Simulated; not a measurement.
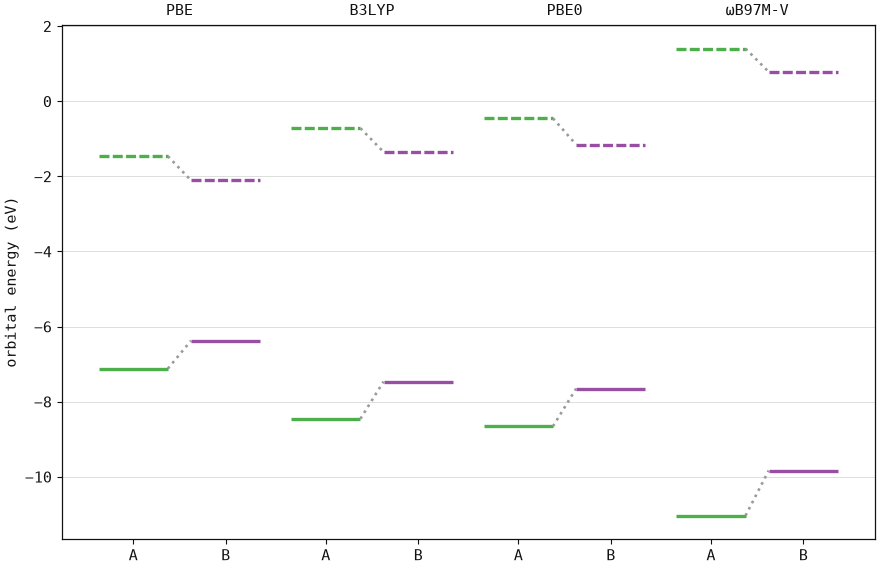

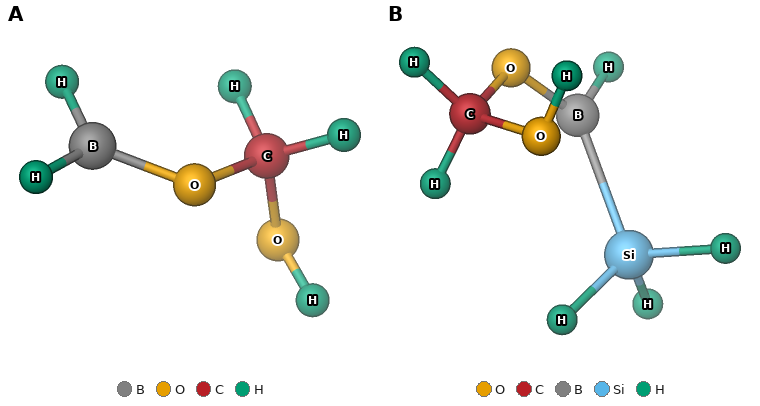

One change: A, CH₅BO₂ (SMILES BOCO), becomes B, CH₇BO₂Si (SMILES OCOB[SiH3]). H on B is replaced by SiH₃. HOMO (solid) and LUMO (dashed) computed in def2-TZVPP at PBE0-D4/def2-TZVP geometries, both minima by their frequencies, gas phase. Empty levels above zero depend strongly on the basis.

**What does the change do to HOMO and LUMO?**

PBE: the HOMO rises by 0.74 eV, the LUMO falls by 0.64 eV, and the separation goes from 5.66 to 4.27 eV. B3LYP: the HOMO rises by 0.99 eV, the LUMO falls by 0.63 eV, and the separation goes from 7.74 to 6.11 eV. PBE0: the HOMO rises by 1.00 eV, the LUMO falls by 0.70 eV, and the separation goes from 8.20 to 6.50 eV. ωB97M-V: the HOMO rises by 1.20 eV, the LUMO falls by 0.62 eV, and the separation goes from 12.44 to 10.62 eV.

**Do the functionals agree on the effect?**

They agree on the direction for both levels; the HOMO shift lies between 0.74 and 1.20 eV and the LUMO shift between −0.70 and −0.62 eV, while the separations themselves differ by up to 6.8 eV between functionals.

Caveats: one conformer of each flexible molecule.
